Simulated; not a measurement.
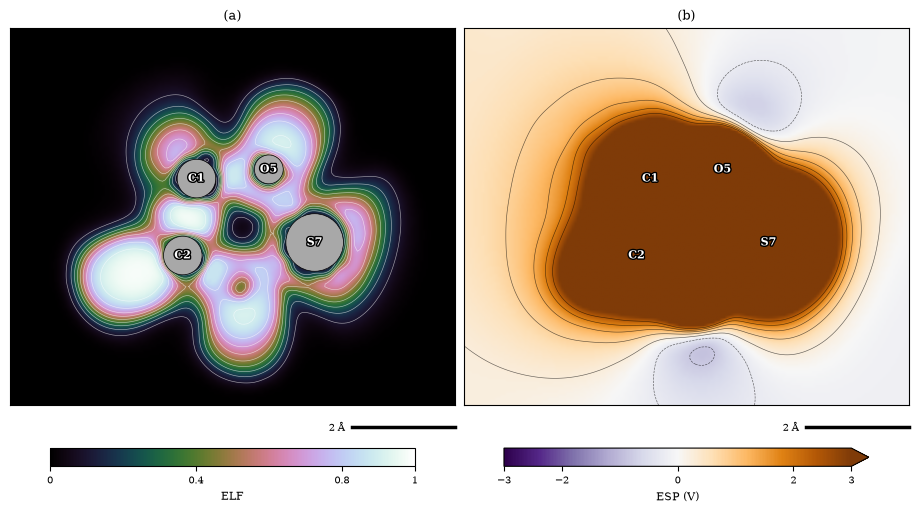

*C₂H₃FO₃S. (a) ELF; (b) electrostatic potential on the plane of atoms C1, O5 and S7. Grey discs cover the atomic cores in the ELF map.*

Geometry: B3LYP/def2-SVP.

Level of theory: isolated molecule in a Gaussian basis; Kohn-Sham density functional theory, functional PBE0.

Input

```
crystal:
  periodic: [false, false, false]
  atoms:
    - {symbol: C, position_ang: [-0.752114, 2.482642, -1.084697]}
    - {symbol: C, position_ang: [0.645191, 2.039706, -0.630901]}
    - {symbol: F, position_ang: [0.751230, 0.674724, -0.676694]}
    - {symbol: O, position_ang: [-0.950348, 1.192615, 2.089408]}
    - {symbol: O, position_ang: [-1.538160, 2.666038, 0.089048]}
    - {symbol: O, position_ang: [0.799268, 2.505239, 0.669481]}
    - {symbol: S, position_ang: [-0.691611, 2.518079, 1.538401]}
    - {symbol: H, position_ang: [-1.206879, 1.711645, -1.724188]}
    - {symbol: H, position_ang: [-0.698154, 3.437935, -1.631927]}
    - {symbol: H, position_ang: [1.460454, 2.462702, -1.239973]}
basis:
  gaussian:
    orbitals: def2-SVPD
output: {forces: true, orbitals: {seedname: orbitals}}
hamiltonian:
  xc: {name: PBE0}
```

Command:

```sh
dft run input.yaml --threads 2 --pin off --max-ram 4350MiB --events-out events.jsonl --progress --plain --runs-dir runs
```

> What does the map show?

- The section cuts through C, O and S sites.
- C–C (1.53 Å): the ELF peaks at about 1 between the atoms (a covalent bond).
- S–O (1.68 Å): the ELF peaks at about 0.80 between the atoms; a polar covalent bond.
- The ELF also peaks beside O6 and O5, away from the bonds: lone-pair regions.
- Outside the dense part of the molecule the potential is most negative (−0.9 V) near O6, which lies off the plane.

Timing: the run behind this (10 atoms in its input) took 8.4 s (wall time) on 2 threads of Arm Neoverse V1. The host was shared, and the program was a development build.
